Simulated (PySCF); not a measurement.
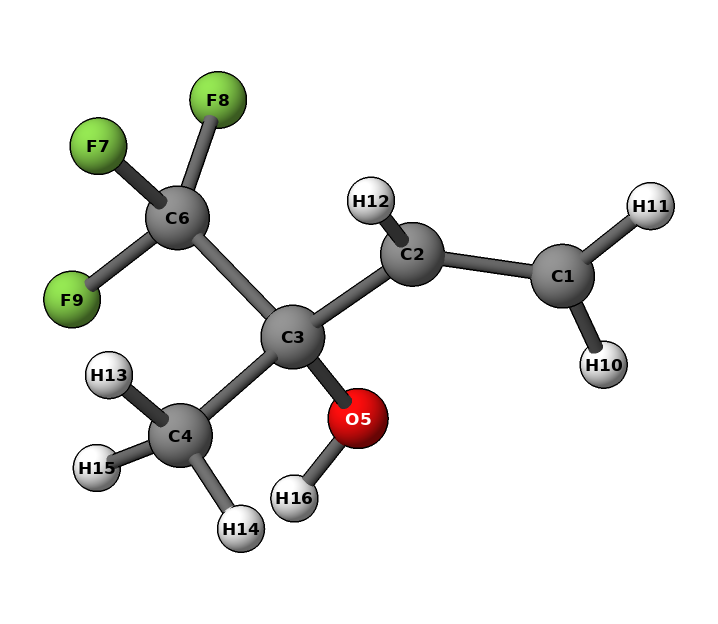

The questions are on isotropic NMR shieldings of the H atoms. Geometry: a frame of a GFN2-xTB molecular-dynamics simulation, not a minimum. Level of theory: GIAO PBE0/pcSseg-1 NMR shielding, non-relativistic, gas phase (PySCF 2.14.0).

> Which H atom is the most shielded (lowest chemical shift)?

H16 (31.20 ppm).

> Which H atom is the least shielded (highest chemical shift)?

H10 (25.03 ppm).

> How wide is the range of H shifts?

6.17 ppm.

Give the isotropic NMR shieldings of the H atoms atom by atom.

| atom | σ (ppm) |
| --- | --- |
| H10 | 25.03 |
| H11 | 25.29 |
| H12 | 25.47 |
| H13 | 29.02 |
| H14 | 29.45 |
| H15 | 28.77 |
| H16 | 31.20 |

Run time: the PBE0/pcSseg-1 NMR shielding run behind this (16 atoms in its input) took 70 s of wall time on one thread (processor not recorded).
